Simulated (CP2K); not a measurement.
**CH9B2P (SMILES B[PH2+][BH2-]C) at MNDO**

What is the vertical ionisation energy of CH9B2P at MNDO? 

The results are computed with CP2K 2026.2.

2 further runs of the same task are left out: 2 set aside as unsound or not needed.

### Step 1. The structure to begin with

CH9B2P has 13 atoms, charge 0, and is taken as a singlet. SMILES: `B[PH2+][BH2-]C`. The coordinates come from a GFN2-xTB relaxation. This is one conformer, not always the lowest.

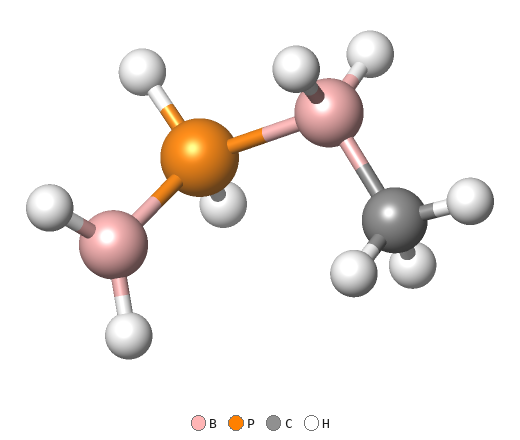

The structure, seen from a chosen angle (boron pink, phosphorus orange, carbon grey, hydrogen white).

### Step 2. A single-point energy at MNDO

molecule.xyz

```xyz
13

B     -1.792300     0.992200     0.470580
P     -0.058980     1.226160    -0.085390
B      1.132680    -0.302010     0.334220
C      0.529080    -1.574010    -0.477720
H     -2.551100     0.430750    -0.217640
H     -2.094030     1.305070     1.554610
H     -0.036720     1.536250    -1.431920
H      0.434920     2.414500     0.417470
H      1.067330    -0.399510     1.522870
H      2.197940     0.074880    -0.050280
H      1.178750    -2.439610    -0.356750
H     -0.459820    -1.873080    -0.129210
H      0.452230    -1.391580    -1.550840
```

mol.inp

```
&GLOBAL
  PROJECT mol
  RUN_TYPE ENERGY
  PRINT_LEVEL MEDIUM
&END

&FORCE_EVAL
  METHOD Quickstep
  &DFT
    CHARGE 0
    MULTIPLICITY 1
    # Quickstep
    &QS
      METHOD MNDO
      EPS_DEFAULT 1.0E-10
      &SE
        &COULOMB
          CUTOFF [angstrom] 50
          RC_RANGE [angstrom] 0
        &END
        &EXCHANGE
          CUTOFF [angstrom] 50
          RC_RANGE [angstrom] 0
        &END
      &END
    &END
    &POISSON
      PERIODIC NONE
      POISSON_SOLVER ANALYTIC
    &END
    # SCF settings
    &SCF
      SCF_GUESS ATOMIC
      EPS_SCF 1.0E-07
      MAX_SCF 80
      ADDED_MOS 8
      &DIAGONALIZATION
        ALGORITHM STANDARD
      &END
      &MIXING
        METHOD DIRECT_P_MIXING
        ALPHA 0.4
      &END
    &END
    # extra output
    &PRINT
      &MOMENTS
        PERIODIC F
        REFERENCE COM
        MAX_MOMENT 1
      &END
      &MO ON
        ENERGIES T
        OCCUPATION_NUMBERS T
        NDIGITS 6
        &EACH
          QS_SCF 0
        &END
        ADD_LAST NUMERIC
      &END
      &HIRSHFELD OFF
      &END
    &END
  &END
  &SUBSYS
    # vacuum box
    &CELL
      ABC [angstrom] 14.7 14.9 13.1
      PERIODIC NONE
    &END
    &TOPOLOGY
      COORD_FILE_NAME molecule.xyz
      COORD_FILE_FORMAT XYZ
      &CENTER_COORDINATES
      &END
    &END
  &END
&END
```

Command:

```sh
$ OMP_NUM_THREADS=1 cp2k.psmp mol.inp > mol.out
```

Log:

```text
CP2K| version string:                                       CP2K version 2026.2
[...]
 GLOBAL| Method name                                                        CP2K
[...]
 GLOBAL| Run type                                                         ENERGY
[...]
                             - Atoms:                                         13
[...]
                             - Spherical basis functions:                     25
[...]
 Number of electrons:                                                         24
[...]
     1 P_Mix/Diag. 0.40E+00    0.0     0.86164890       -13.3809677837 -1.34E+01
[...]
    21 DIIS/Diag.  0.95E-07    0.0     0.00000010       -20.2883361151 -6.75E-14
  *** SCF run converged in    21 steps ***
  Core-core repulsion energy [eV]:                           1380.61485981702936
  Core Hamiltonian energy [eV]:                              -792.78032005302236
  Two-electron integral energy [eV]:                        -2279.81648320433897
  Electronic energy [eV]:                                   -1932.68856165519173
  Total energy [eV]:                                         -552.07370183816238
  Atomic reference energy [eV]:                               552.03969066283810
  Heat of formation [kcal/mol]:                                -0.78431639752586
[...]
 SE_DIPOLE| Moment [Debye]          3.46585352      -4.20975960       1.10443852
 SE_DIPOLE| Derivative [a.u.]       0.00000000       0.00000000       0.00000000
 ENERGY| Total FORCE_EVAL ( QS ) energy [hartree]            -20.288336115075825
[...]
```

Wall time 1 s (1 thread of Intel Xeon 6975P-C (Granite Rapids), shared host); peak memory 0.18 GiB.

### Step 3. The doublet cation

molecule.xyz is that of step 2.

gas.inp

```
&GLOBAL
  PROJECT_NAME gas
  RUN_TYPE ENERGY
  PRINT_LEVEL MEDIUM
&END

&FORCE_EVAL
  METHOD QUICKSTEP
  &DFT
    CHARGE 1
    MULTIPLICITY 2
    UKS T
    &QS
      METHOD MNDO
      EPS_DEFAULT 1.0E-10
      &SE
        &COULOMB
          CUTOFF [angstrom] 50
          RC_RANGE [angstrom] 0
        &END
        &EXCHANGE
          CUTOFF [angstrom] 50
          RC_RANGE [angstrom] 0
        &END
      &END
    &END
    &POISSON
      PERIODIC NONE
      POISSON_SOLVER ANALYTIC
    &END
    ! self-consistent field
    &SCF
      SCF_GUESS ATOMIC
      EPS_SCF 1.0E-07
      MAX_SCF 50
      &OT ON
        MINIMIZER CG
        PRECONDITIONER FULL_ALL
      &END
      &OUTER_SCF
        EPS_SCF 1.0E-07
        MAX_SCF 5
      &END
    &END
    ! extra output
    &PRINT
      &MOMENTS
        PERIODIC F
        REFERENCE COM
        MAX_MOMENT 1
      &END
      &MO_CUBES
        NLUMO 1
        NHOMO -1
        WRITE_CUBE F
      &END
      &HIRSHFELD OFF
      &END
    &END
  &END
  ! structure
  &SUBSYS
    &CELL
      ABC [angstrom] 14.7 14.9 13.1
      PERIODIC NONE
    &END
    &TOPOLOGY
      COORD_FILE_NAME molecule.xyz
      COORD_FILE_FORMAT XYZ
      &CENTER_COORDINATES
      &END
    &END
  &END
&END
```

Command:

```sh
$ OMP_NUM_THREADS=1 cp2k.psmp -i gas.inp -o gas.out
```

Log:

```text
CP2K| version string:                                       CP2K version 2026.2
[...]
 GLOBAL| Method name                                                        CP2K
[...]
 GLOBAL| Run type                                                         ENERGY
[...]
                             - Atoms:                                         13
[...]
                             - Spherical basis functions:                     25
[...]
 Number of electrons:                                                         12
[...]
     1 OT CG       0.15E+00    0.0     0.17894667       -14.4574664950 -1.45E+01
[...]
    45 OT CG       0.93E+00    0.0     0.00000006       -19.8980575385 -3.87E-12
  *** SCF run converged in    45 steps ***
  Core-core repulsion energy [eV]:                           1380.61485981702936
  Core Hamiltonian energy [eV]:                              -777.47521438104900
  Two-electron integral energy [eV]:                        -2289.18665423045195
  Electronic energy [eV]:                                   -1922.06854149627497
  Total energy [eV]:                                         -541.45368167924562
  Atomic reference energy [eV]:                               552.03969066283810
  Heat of formation [kcal/mol]:                               244.11918585656588
[...]
 SE_DIPOLE| Moment [Debye]          0.33257076       0.58587893       1.32353603
 SE_DIPOLE| Derivative [a.u.]       0.00000000       0.00000000       0.00000000
 *** WARNING in qs_scf_post_se.F:140 :: Printing of MO cube files not ***
 *** implemented for Semi-Empirical method.                           ***
 ENERGY| Total FORCE_EVAL ( QS ) energy [hartree]            -19.898057538473481
[...]
```

Wall time 3.6 s (1 thread of Intel Xeon 6975P-C (Granite Rapids), shared host); peak memory 0.18 GiB.

### Step 4. Outcome

Level: MNDO.

```
                                          quantity           value
                      singlet CH9B2P: total energy    -20.28834 Eh
                     singlet CH9B2P: dipole moment          5.56 D
                       singlet CH9B2P: HOMO energy       -11.05 eV
                       singlet CH9B2P: LUMO energy        -0.78 eV
                     singlet CH9B2P: HOMO–LUMO gap        10.27 eV
                 singlet CH9B2P: heat of formation   -0.8 kcal/mol
                      doublet cation: total energy    -19.89806 Eh
                 doublet cation: heat of formation  244.1 kcal/mol
vertical ionisation energy (to the doublet cation)       10.620 eV
```

**Reading.** The vertical ionisation energy comes to 10.62 eV (1025 kJ/mol).
